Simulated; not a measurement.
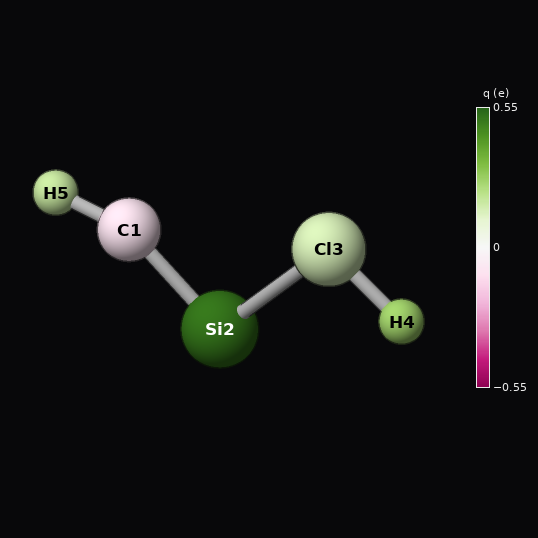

Atoms are coloured by their Mulliken charges. State: charge +1, singlet. Computed geometry: PBE-D4/def2-SVP optimisation. No frequency run is at hand to confirm it as a minimum. Level of theory: RKS PBE-D4/def2-SVP.

Give the Mulliken charges atom by atom.

```tsv
atom	value (e)
C1	−0.09
Si2	0.51
Cl3	0.15
H4	0.26
H5	0.18
```

Mulliken values depend strongly on the basis set and can even reverse the polarity of a bond.

Run time: the run behind this (5 atoms in its input) took 10 s of wall time on 2 threads of Arm Neoverse V1. The host was shared, and the program was a development build.
